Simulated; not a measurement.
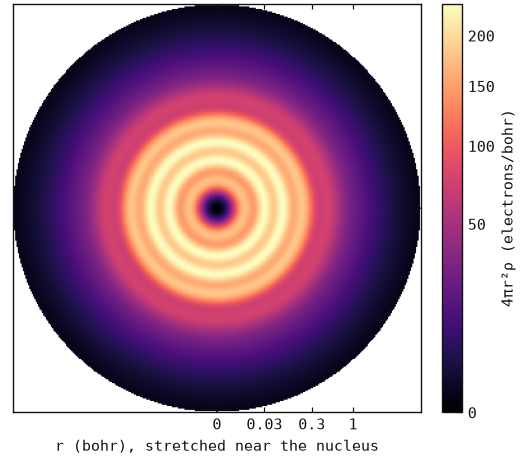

Figure 1. The radial density 4πr²ρ as a disc about the nucleus, with the radius drawn as r to the power 0.3. There are 5 maxima, at r = 0.00521, 0.0310, 0.0907, 0.213 and 0.491 bohr, parted by minima at 0.0122, 0.0552, 0.155 and 0.405 bohr, inside which lie 1.8, 10.5, 30.4 and 62.8 electrons. The outermost maximum rises little above the minimum before it. The configuration has 7 principal shells, so not every shell has a maximum of its own.

Atomic calculation for Cn

System: a free Cn atom in the configuration [Rn] 5f14 6d10 7s1.5 7p0.5.
Method: scalar-relativistic Kohn-Sham, SCAN, spin-unpolarised, spherical densities, finite nucleus (the in-house radial solver).

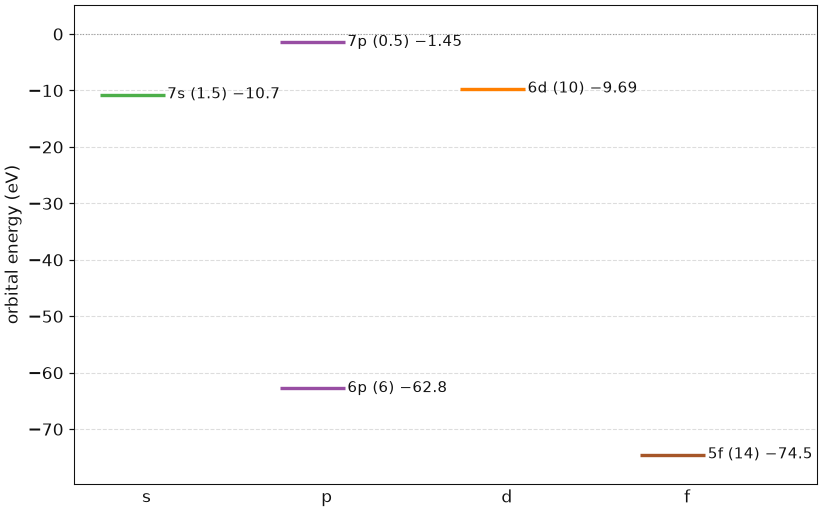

Figure 2. The outer levels are drawn (occupations in brackets). The highest occupied level is 7p at −1.45 eV. From the top down the occupied levels run 7p (−1.45 eV), 6d (−9.69 eV), 7s (−10.7 eV), 6p (−62.8 eV), 5f (−74.5 eV). The open 7s shell lies under a filled one.

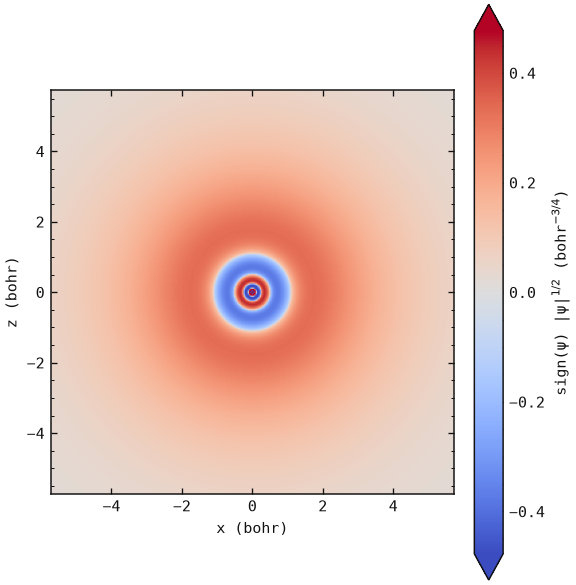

Figure 3. One occupied orbital is shown. In the xz plane through the nucleus, the colour gives the signed square root of ψ. The radial function comes from the spherical calculation and is multiplied by a real spherical harmonic; the overall sign is chosen so that the largest lobe of P(r) is positive; at the scalar-relativistic level it is the large component. It is 7s. It has no angular node and 6 radial nodes, at r = 0.0101, 0.0446, 0.116, 0.251, 0.510 and 1.10 bohr; only the outer 3 can be made out at this scale. The outermost maximum of P² lies at 2.09 bohr, ⟨r⟩ = 2.43 bohr, 90 % of the charge lies within 3.56 bohr, and the eigenvalue is −10.7 eV, with 1.5 electrons in the shell.

Input and output of the run follow.

### Input
```
Z 112
configuration [Rn] 5f14 6d10 7s1.5 7p0.5 6f0 7d0
relativity scalar-relativistic
functional scan,scan
spin unpolarised
nucleus finite rms 6.0716 fm
c 137.035999084
```

Energies in input and log are in hartree, lengths in bohr (the nuclear radius in fm).

### Output
```
1s      1   2.0000       -7068.04445261
2s      1   2.0000       -1440.41176691
2p      1   6.0000       -1082.08148134
3s      1   2.0000        -386.53638945
3p      1   6.0000        -290.74930581
3d      1  10.0000        -232.40257264
4s      1   2.0000        -110.57091447
4p      1   6.0000         -79.54459951
4d      1  10.0000         -57.24987072
4f      1  14.0000         -36.59666213
5s      1   2.0000         -28.55881365
5p      1   6.0000         -18.29308436
5d      1  10.0000         -10.16338776
5f      1  14.0000          -2.73821859
6s      1   2.0000          -5.01060321
6p      1   6.0000          -2.30671210
6d      1  10.0000          -0.35616904
7s      1   1.5000          -0.39400729
7p      1   0.5000          -0.05310449
6f      1   0.0000           0.00026929
7d      1   0.0000           0.00018216
Etot -46915.97996163459
Ekin 62087.28998851354
Encl -125035.09148503584
Eh 16715.31489485968
Exc -683.4933599719709
err 2.956462345918464e-06
it 12
```

### Slater integrals of the outer shells (hartree)

| integral | value |
| --- | --- |
| F0(7p,7p) | 0.2071 |
| F2(7p,7p) | 0.1044 |
| F0(7p,6d) | 0.2673 |
| F2(7p,6d) | 0.0794 |
| G1(7p,6d) | 0.0406 |
| G3(7p,6d) | 0.0300 |
| F0(7p,7s) | 0.2552 |
| G1(7p,7s) | 0.1107 |
| F0(7p,6p) | 0.2754 |
| F2(7p,6p) | 0.0500 |
| G0(7p,6p) | 0.0069 |
| G2(7p,6p) | 0.0095 |
| F0(6d,6d) | 0.5227 |
| F2(6d,6d) | 0.2740 |

### Summary

```tsv
quantity	value
outcome	converged
total energy	−46915.9800 hartree
kinetic energy	62087.2900 hartree
electron–nucleus energy	−125035.0915 hartree
Hartree energy	16715.3149 hartree
exchange–correlation energy	−683.493360 hartree
radius at density 0.001 e/bohr³	4.42 bohr
SCF iterations	12
hardware	1 CPU thread, shared host
```

Cost: the run behind this took 0.27 s on one thread (processor not recorded).
